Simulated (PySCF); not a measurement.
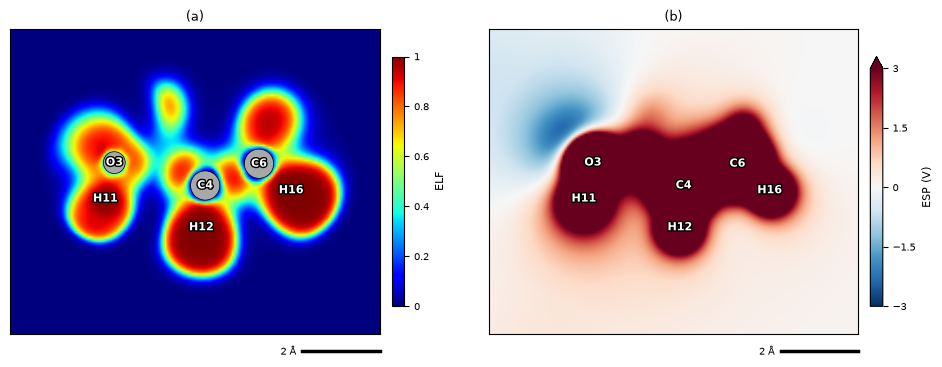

C₅H₁₀O. (a) electron localisation function; (b) molecular electrostatic potential on the plane of atoms C4, C6 and H16. Grey discs cover the atomic cores in the ELF map.

Geometry: GFN2-xTB.

These are results of PySCF, PBE0/pcSseg-1, SCF density, gas phase, non-relativistic, not measurements.

```yaml
atoms:
  - { symbol: C, position_ang: [1.9505, 0.1850, -0.0211] }
  - { symbol: C, position_ang: [0.6536, -0.6199, 0.0933] }
  - { symbol: O, position_ang: [0.7218, -1.8139, -0.6614] }
  - { symbol: C, position_ang: [-0.5371, 0.2278, -0.3113] }
  - { symbol: C, position_ang: [-1.9181, -0.1712, 0.1150] }
  - { symbol: C, position_ang: [-1.2678, 1.0343, 0.7194] }
  - { symbol: H, position_ang: [2.7983, -0.4307, 0.2685] }
  - { symbol: H, position_ang: [1.9065, 1.0564, 0.6259] }
  - { symbol: H, position_ang: [2.0988, 0.5196, -1.0470] }
  - { symbol: H, position_ang: [0.5250, -0.9605, 1.1262] }
  - { symbol: H, position_ang: [0.8115, -1.5830, -1.5930] }
  - { symbol: H, position_ang: [-0.4364, 0.6647, -1.2996] }
  - { symbol: H, position_ang: [-2.7322, -0.0252, -0.5785] }
  - { symbol: H, position_ang: [-2.0183, -1.0557, 0.7246] }
  - { symbol: H, position_ang: [-0.9305, 0.9692, 1.7429] }
  - { symbol: H, position_ang: [-1.6331, 2.0120, 0.4436] }
```

**What do the fields say about this system?**

- The plane passes through O, C and H nuclei.
- C–C (1.50 Å): the ELF peaks at about 0.85 between the atoms (a shared electron pair).
- O–H (0.96 Å): the ELF climbs to about 1 towards the hydrogen, as it does in any bond to H (an ordinary covalent bond to hydrogen).
- C–H (1.09 Å): the ELF climbs to about 1 towards the hydrogen: an ordinary covalent bond to hydrogen.
- The ELF also peaks beside O3, away from the bonds: lone-pair regions.
- Outside the dense part of the molecule the potential is most negative (−2.3 V) near O3.

Timing: a run of the PBE0/pcSseg-1 NMR shielding calculation behind this (16 atoms in its input) took 17 s (wall time) on one thread of Arm Neoverse V2, with a peak memory of 0.71 GiB. The host was shared with other jobs.
